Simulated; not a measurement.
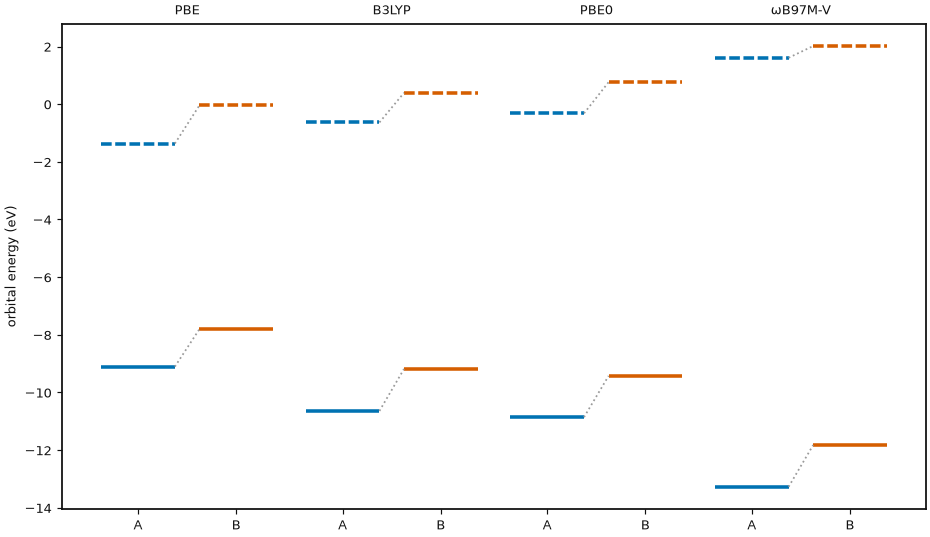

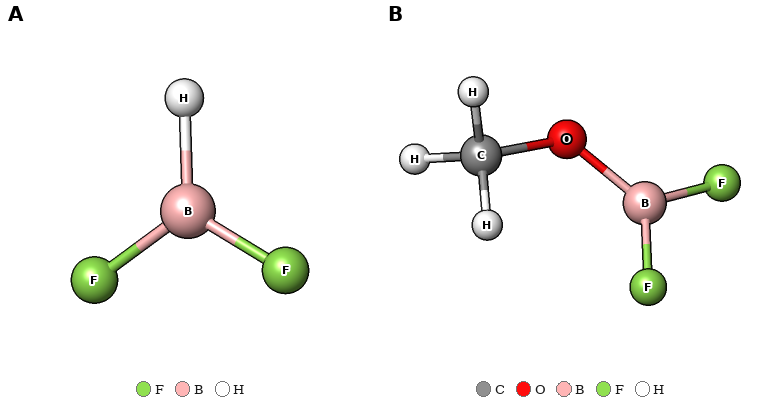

One change: A, BHF₂ (SMILES FBF), becomes B, CH₃BF₂O (SMILES COB(F)F). H on B is replaced by CH₃O (bound through O). HOMO (solid) and LUMO (dashed) computed in def2-TZVPP at PBE0-D4/def2-TZVP geometries, both minima by their frequencies, gas phase. Empty levels above zero depend strongly on the basis.

Question: What does the change do to HOMO and LUMO?

Answer: PBE: the HOMO rises by 1.30 eV, the LUMO rises by 1.33 eV, and the separation goes from 7.74 to 7.76 eV. B3LYP: the HOMO rises by 1.46 eV, the LUMO rises by 1.03 eV, and the separation goes from 10.01 to 9.58 eV. PBE0: the HOMO rises by 1.43 eV, the LUMO rises by 1.08 eV, and the separation goes from 10.54 to 10.19 eV. ωB97M-V: the HOMO rises by 1.45 eV, the LUMO rises by 0.41 eV, and the separation goes from 14.88 to 13.84 eV.

Question: Do the functionals agree on the effect?

Answer: They agree on the direction for both levels; the HOMO shift lies between 1.30 and 1.46 eV and the LUMO shift between 0.41 and 1.33 eV, while the separations themselves differ by up to 7.1 eV between functionals.

Note: one conformer of each flexible molecule.
